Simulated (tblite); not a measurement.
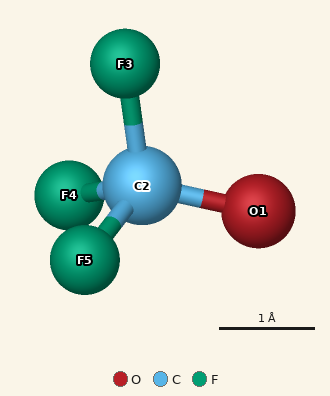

The input geometry (ball-and-stick view, seen on its broad side; atoms are numbered from 1 in the order of the input).

# Polarizability calculation of CF₃O

- system: CF₃O, multiplicity 2
- method: GFN2-xTB, R-SCC, GBe solvent (tblite 0.8.0)

The geometry comes from this level: GFN2-xTB.

The input (job.py)
```python
import json
import numpy as np
from tblite.interface import Calculator
from tblite.library import ffi
from rdkit import Chem

mol = Chem.MolFromMolFile("molecule.sdf", removeHs=False, sanitize=False)
symbols = [a.GetSymbol() for a in mol.GetAtoms()]
numbers = np.array([a.GetAtomicNum() for a in mol.GetAtoms()])
positions = mol.GetConformer().GetPositions() / 0.5291772

def dipole(field):
    tb = Calculator("GFN2-xTB", numbers, positions, charge=0, uhf=1)
    tb.set("verbosity", 0)
    tb.set("accuracy", 0.01)
    tb.add("gbe-solvation", 2.0, "still")
    tb.add("electric-field", ffi.new("double[3]", list(field)))
    return tb.singlepoint()

F = 0.001  # field step, atomic units
result = dipole([0.0, 0.0, 0.0])
alpha = np.array([(dipole(F * v).get('dipole') - dipole(-F * v).get('dipole')) / (2 * F) for v in np.eye(3)])
print(f"E = {result.get('energy'):.8f} Eh")
print("polarizability tensor (bohr^3)")
for row in alpha:
    print("".join(f"{v:12.4f}" for v in row))
w = np.linalg.eigvalsh((alpha + alpha.T) / 2)
print("principal values", np.round(w, 3), " isotropic %.3f" % w.mean())
out = {k: np.asarray(result.get(k)).tolist() for k in ("energy", "gradient", "charges", "dipole", "orbital-energies", "orbital-occupations")}
out.update(symbols=symbols, positions=(positions * 0.529177210903).tolist(), alpha=alpha.tolist())
json.dump(out, open("results.json", "w"))
```

File molecule.sdf
```

     RDKit          3D

  5  4  0  0  0  0  0  0  0  0999 V2000
   -0.8538    0.1192    1.0206 O   0  0  0  0  0  1  0  0  0  0  0  0
   -0.0553    0.0054    0.0456 C   0  0  0  0  0  0  0  0  0  0  0  0
    1.1530   -0.5038    0.4365 F   0  0  0  0  0  0  0  0  0  0  0  0
   -0.4799   -0.8079   -0.9447 F   0  0  0  0  0  0  0  0  0  0  0  0
    0.2360    1.1870   -0.5579 F   0  0  0  0  0  0  0  0  0  0  0  0
  2  1  1  0
  3  2  1  0
  4  2  1  0
  5  2  1  0
M  RAD  1   1   2
M  END
$$$$
```

Hardware: 1 thread of Intel Xeon @ 2.50GHz (Skylake/Cascade Lake), 128 GiB of memory available, shared host.

Launch command:
```bash
python job.py
```

Log
```
E = -20.29031315 Eh
polarizability tensor (bohr^3)
     23.4489     -0.1343      1.7847
     -0.1371     25.2931     -0.5354
      1.7827     -0.5370     23.4806
principal values [21.659 24.806 25.758]  isotropic 24.074
```

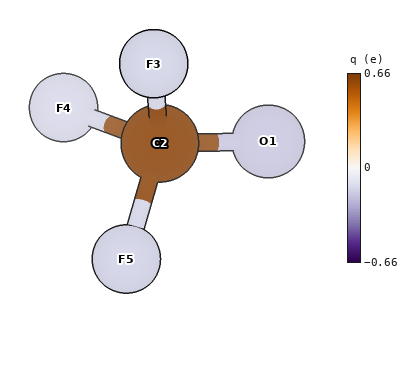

Mulliken charges, as the colour of each atom (ball-and-stick view, seen at a tilt; atoms are numbered from 1 in the order of the input). By element: O −0.20, C +0.63 and F −0.15 to −0.13 e.

Results in brief

```json
{"quantity": "outcome", "value": "converged"}
{"quantity": "total energy", "value": "−20.290313 hartree"}
{"quantity": "basis functions", "value": "20"}
{"quantity": "largest force", "value": "0.036 eV/Å"}
{"quantity": "dipole moment", "value": "0.07 D"}
{"quantity": "peak memory", "value": "0.069 GiB"}
```

The record of the run, not the program, notes: no spin polarisation.

Time and hardware: the tblite run behind this (5 atoms in its input) took 0.26 s on one thread of Intel Xeon Platinum 8259CL (Skylake/Cascade Lake). The machine was shared, so the time is rough.
